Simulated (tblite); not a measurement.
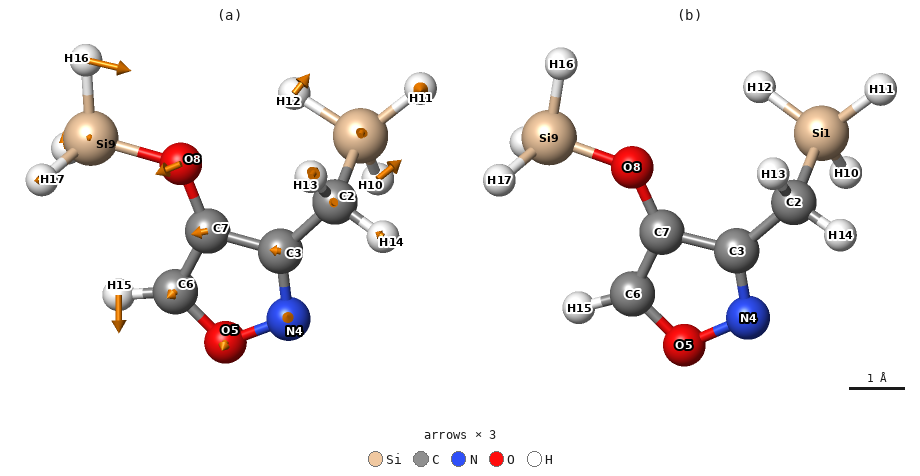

The structure of C4H9NO2Si2 before (left) and after (right) a relaxation, at one scale. The orange arrows give the displacements, magnified 3 times.

Style: ball-and-stick. Shown face on.

Level of theory: tblite 0.8.0, GFN2-xTB geometry optimisation, gas phase. 

### What changed between the two?

The energy falls by 11.9 kcal/mol in 51 geometry steps. An H atom moves most after the best rigid fit: 0.29 Å. By element the largest moves are H 0.29 Å, O 0.18 Å, C 0.11 Å, Si 0.08 Å, N 0.07 Å. Among the contacts that change: O–Si 1.738 → 1.630 Å, C–Si 1.856 → 1.913 Å, H–Si 1.499 → 1.453 Å, N–O 1.312 → 1.357 Å. Among the angles between lasting bonds that change: O–C–H 128.1° → 117.8°, C–C–H 124.2° → 133.0°, O–Si–H 106.1° → 98.0°.

The GFN2-xTB geometry optimisation behind this (18 atoms in its input) needed 0.75 s of wall time on one thread of Arm Neoverse N1, with a peak memory of 0.18 GiB. The host was shared, so the time is rough.
